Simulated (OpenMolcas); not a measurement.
# BSiH5: single-point calculation (part 1 of 2)

System: BSiH5 (BH2(SiH3)).
Method: CASPT2/ANO-RCC-VDZ, DKH2 (OpenMolcas 26.06).

The geometry comes from this level: GFN2-xTB.

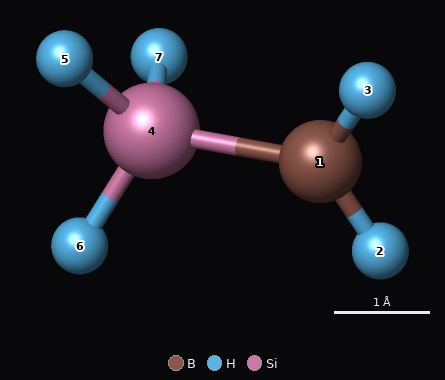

**Figure 1.** The structure (ball-and-stick view, seen at a tilt; atoms are numbered from 1 in the order of the input).

Results in brief:

```tsv
quantity	value
outcome	converged
total energy	−317.155147 hartree
CASSCF energy	−317.057641 hartree
basis functions	32
hardware	1 thread of Arm Neoverse V1, 24 GiB of memory available, shared host
wall time	2.4 s
peak memory	0.085 GiB
```

Notes:

Settings noted for this run: rsolver set to Tight (from default).

Input file:
```
* BH5Si CASPT2

&GATEWAY
 Coord
 input.xyz
 Basis
 ANO-RCC-VDZ
 Group
 NoSym
 RICD

&SEWARD

&RASSCF
 FileOrb
 $CurrDir/step2.RasOrb
 Spin
 1
 Nactel
 2 0 0
 Inactive
 11
 Ras2
 2
 Tight
 1e-8 1e-5
 OrbListing
 Few
 OrbAppear
 Compact

&CASPT2
 IPEA
 0
 Sig1
 0.2
```

File input.xyz:
```
7

B      0.595540     1.038560     0.005960
H      1.765140     1.076930     0.027400
H      0.039220     2.066980    -0.048000
Si    -0.377680    -0.657970     0.018400
H     -1.713750    -0.605710     0.632990
H      0.300530    -1.764180     0.713070
H     -0.608990    -1.154610    -1.349820
```

Launch command:
```bash
export MOLCAS_MEM=1860
pymolcas step8.inp > step8.log
```

Log:
```
--- Start Module: gateway ---

                                              &GATEWAY

                       available to each process: 1.9 GB of memory, 1 thread

++    Symmetry information:
      ---------------------

                    Character Table for C1

                             E
                    a        1  x, y, xy, Rz, z, xz, Ry, yz, Rx, I
--

++    Basis set information:
      ----------------------

      Basis set label: B.ANO-RCC...3S2P.

      Electronic valence basis set:
      ------------------
      Associated Effective Charge   5.000000 au
      Associated Actual Charge      5.000000 au
      Nuclear Model: Point charge

      Shell  nPrim  nBasis  Cartesian Spherical Contaminant
         s      14       3        X
         p       9       2        X

      Basis set label: H.ANO-RCC...2S.

      Electronic valence basis set:
      ------------------
      Associated Effective Charge   1.000000 au
      Associated Actual Charge      1.000000 au
      Nuclear Model: Point charge

      Shell  nPrim  nBasis  Cartesian Spherical Contaminant
         s       8       2        X

      Basis set label: SI.ANO-RCC...4S3P.

      Electronic valence basis set:
      ------------------
      Associated Effective Charge  14.000000 au
      Associated Actual Charge     14.000000 au
      Nuclear Model: Point charge

      Shell  nPrim  nBasis  Cartesian Spherical Contaminant
         s      17       4        X
         p      12       3        X

      Basis set label: H.ANO-RCC...2S.

      Electronic valence basis set:
      ------------------
      Associated Effective Charge   1.000000 au
      Associated Actual Charge      1.000000 au
      Nuclear Model: Point charge

      Shell  nPrim  nBasis  Cartesian Spherical Contaminant
         s       8       2        X
--

++    Molecular structure info:
      -------------------------

                    ************************************************
                    **** Cartesian Coordinates / bohr, angstrom ****
                    ************************************************

     Center  Label                x              y              z                     x              y              z
        1      B1               1.125407       1.962594       0.011263              0.595540       1.038560       0.005960
        2      H2               3.335631       2.035103       0.051778              1.765140       1.076930       0.027400
        3      H3               0.074115       3.906026      -0.090707              0.039220       2.066980      -0.048000
        4      SI4             -0.713712      -1.243383       0.034771             -0.377680      -0.657970       0.018400
        5      H5              -3.238518      -1.144626       1.196178             -1.713750      -0.605710       0.632990
        6      H6               0.567919      -3.333817       1.347507              0.300530      -1.764180       0.713070
        7      H7              -1.150824      -2.181897      -2.550790             -0.608990      -1.154610      -1.349820

                    ***************************************
                    *    InterNuclear Distances / bohr    *
                    ***************************************

               1 B1            2 H2            3 H3            4 SI4           5 H5            6 H6
    1 B1       0.000000
    2 H2       2.211784        0.000000
    3 H3       2.211909        3.762731        0.000000
    4 SI4      3.696106        5.210176        5.210838        0.000000
    5 H5       5.486592        7.391871        6.175654        2.780875        0.000000
    6 H6       5.490748        6.177738        7.397813        2.781325        4.393680        0.000000
    7 H7       5.377932        6.684664        6.679468        2.785139        4.412954        4.413357

               7 H7
    7 H7       0.000000

                    *******************************************
                    *    InterNuclear Distances / angstrom    *
                    *******************************************

               1 B1            2 H2            3 H3            4 SI4           5 H5            6 H6
    1 B1       0.000000
    2 H2       1.170426        0.000000
    3 H3       1.170492        1.991151        0.000000
    4 SI4      1.955895        2.757107        2.757457        0.000000
    5 H5       2.903379        3.911610        3.268015        1.471576        0.000000
    6 H6       2.905579        3.269118        3.914754        1.471814        2.325035        0.000000
    7 H7       2.845879        3.537372        3.534622        1.473832        2.335235        2.335448

               7 H7
    7 H7       0.000000

                    **************************************
                    *    Valence Bond Angles / degree    *
                    **************************************
                          Atom centers                 Phi
                      2 H2       1 B1       3 H3       116.55
                      5 H5       4 SI4      6 H6       104.36
                      5 H5       4 SI4      7 H7       104.90
                      6 H6       4 SI4      7 H7       104.90
--

            Nuclear Potential Energy             48.52013420 au

--- Stop Module: gateway /rc=_RC_ALL_IS_WELL_ ---

--- Start Module: seward ---

                                              &SEWARD

                       available to each process: 1.9 GB of memory, 1 thread

               SEWARD will generate:
                  Multipole Moment integrals up to order  2
                  Kinetic Energy integrals
                  Nuclear Attraction integrals (point charge)
                  One-Electron Hamiltonian integrals
                  Velocity integrals
                  Relativistic Douglas-Kroll-Hess integrals:
                    - Parametrization         : EXP
                    - DKH order of Hamiltonian: 2
                    - DKH order of Properties : 0
                         - multipole moment operators
                         - electric potential operators
                         - contact operators
                  Orbital angular momentum around ( -0.1815  -0.3158   0.0239 )
                  Velocity quadrupole around ( -0.1815  -0.3158   0.0239 )
                  Atomic mean-field integrals
                  RI decomposed two-electron repulsion integrals stored Cholesky style
                   - acCD auxiliary basis
                   - CD Threshold:   1.00E-04

                   Integrals are discarded if absolute value <: 1.00E-14
                   Integral cutoff threshold is set to       <: 1.00E-16

            Nuclear Potential Energy             48.52013420 au

      Basis set specifications :
      Symmetry species         a
      Basis functions           32

--- Stop Module: seward /rc=_RC_ALL_IS_WELL_ ---

--- Start Module: rasscf ---

                                              &RASSCF

                       available to each process: 1.9 GB of memory, 1 thread

      Header of the ONEINT file:
      --------------------------

      OrdInt status: non-squared

      Cartesian coordinates in angstrom:
      -----------------------------------------------------
      No.  Label        X            Y            Z
      -----------------------------------------------------
       1   B1         0.59554000   1.03856000   0.00596000
       2   H2         1.76514000   1.07693000   0.02740000
       3   H3         0.03922000   2.06698000  -0.04800000
       4   SI4       -0.37768000  -0.65797000   0.01840000
       5   H5        -1.71375000  -0.60571000   0.63299000
       6   H6         0.30053000  -1.76418000   0.71307000
       7   H7        -0.60899000  -1.15461000  -1.34982000
      -----------------------------------------------------
      Nuclear repulsion energy =   48.52013420

++    Wave function specifications:
      -----------------------------

      Number of closed shell electrons          22
      Number of electrons in active shells       2
      Max number of holes in RAS1 space          0
      Max nr of electrons in RAS3 space          0
      Number of inactive orbitals               11
      Number of active orbitals                  2
      Number of secondary orbitals              19
      Spin quantum number                      0.0
      State symmetry                             1
--

++    Orbital specifications:
      -----------------------

      Symmetry species                           1
                                                 a
      Frozen orbitals                            0
      Inactive orbitals                         11
      Active orbitals                            2
      RAS1 orbitals                              0
      RAS2 orbitals                              2
      RAS3 orbitals                              0
      Secondary orbitals                        19
      Deleted orbitals                           0
      Number of basis functions                 32
--

++    CI expansion specifications:
      ----------------------------

      Number of CSFs                             3
      Number of spin combinations                3
      Number of determinants                     4
      Number of root(s) required                 1
      Root chosen for geometry opt.              1
      CI root used                               1

      highest root included in the CI            1
      max. size of the explicit Hamiltonian      3
--

++    Optimization specifications:
      ----------------------------

      RASSCF algorithm: LK RI/DF
      Maximum number of macro iterations       200
      Maximum number of SX iterations          100
      Threshold for RASSCF energy            1.000E-08
      Threshold for max MO rotation          1.000E-01
      Threshold for max BLB element          1.000E-04
      Level shift parameter                  5.000E-01
      Make Quasi-Newton update
--

      The MO-coefficients are taken from the file:
      step2.RasOrb
      Title: RASSCF average (pseudo-natural) orbitals

      Total molecular charge    0.00

      ************************************************************************************************************************
      *                                            Wave function control section                                             *
      ************************************************************************************************************************

                                         RASSCF iterations: Energy and convergence statistics
                                         ----------------------------------------------------

          iter iter root      energy       change     param      element    value   shift minimum  type update hh:mm:ss
 Nr of preliminary CI iterations:   1
        1   1    4    1  -317.05764126    0.00E+00   2.98E-05    8  28 1  3.79E-06   0.00   0.00    SX    NO    0:00:00
        2   1    3    1  -317.05764126   -1.88E-10   1.85E-05   10  18 1  8.99E-07   0.00   0.00    SX    NO    0:00:00
        3   1    3    1  -317.05764126   -5.02E-11   1.16E-05   12  21 1 -3.78E-07   0.00   0.00    SX    NO    0:00:00
        4   1    2    1  -317.05764126   -1.82E-11   7.27E-06   12  26 1 -2.37E-07   0.00   0.00    SX    NO    0:00:00
      Convergence after  4 iterations
        5   1    2    1  -317.05764126   -6.20E-12   7.27E-06   12  26 1 -1.76E-07   0.00   0.00    SX    NO    0:00:00

      ************************************************************************************************************************
                                                      Wave function printout:
                       occupation of active orbitals, and spin coupling of open shells (u,d: Spin up or down)
      ************************************************************************************************************************

      Note: transformation to natural orbitals
      has been made, which may change the order of the CSFs.

      printout of CI-coefficients larger than  0.05 for root  1
      energy=    -317.057641
      conf/sym  11     Coeff  Weight
             1  20   0.99631 0.99264
             3  02  -0.08578 0.00736

      Natural orbitals and occupation numbers for root  1
      sym 1:   1.985283   0.014717
```
